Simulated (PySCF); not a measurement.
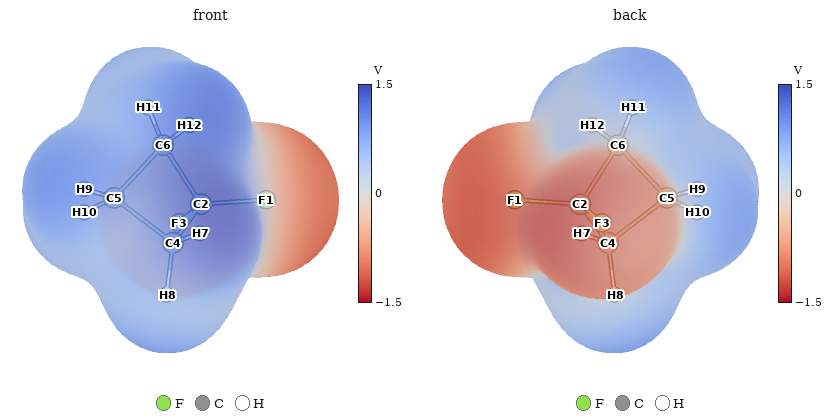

*C₄H₆F₂. The electrostatic potential painted on the density surface at 0.002 e/bohr³, seen from the front and from behind; red is negative and blue positive.*

Geometry: GFN2-xTB, coordinate held.

These are results of PySCF 2.14.0, PBE0/pcSseg-1, SCF density, in a chloroform solvent model, non-relativistic, not measurements.

Input file:

```
{"job": {"kind": "nmr", "xc": "PBE0", "basis": "pcSseg-1", "solvent": "chloroform", "every": 1, "pop": false}, "charge": 0, "multiplicity": 1}
F      2.249582    -0.057392     0.022431
C      0.936103    -0.008123     0.375320
F      0.927662     0.012316     1.723233
C      0.043986     1.038283    -0.279399
C     -1.081153     0.033799     0.029399
C     -0.040103    -1.060069    -0.244752
H      0.258439     1.125875    -1.337318
H      0.006965     2.022208     0.186741
H     -1.960367     0.057905    -0.611823
H     -1.375948     0.063623     1.072540
H     -0.133978    -2.011963     0.273631
H      0.172426    -1.204762    -1.295861
```

Run with:

```sh
OMP_NUM_THREADS=1 python ens_run.py task.json out
```

Describe the electrostatic potential map.

Answer. The most negative region (about −1.2 V) lies over F1, the most positive (about +1.2 V) over H7 and H12.

What dipole moment does the calculation give?

Answer. Its dipole moment is 2.73 D.

Timing: the PBE0/pcSseg-1 NMR shielding run behind this (12 atoms in its input) took 22 s of wall time on one thread of Arm Neoverse N1, with a peak memory of 0.64 GiB. The host was shared with other jobs, which can slow a run.
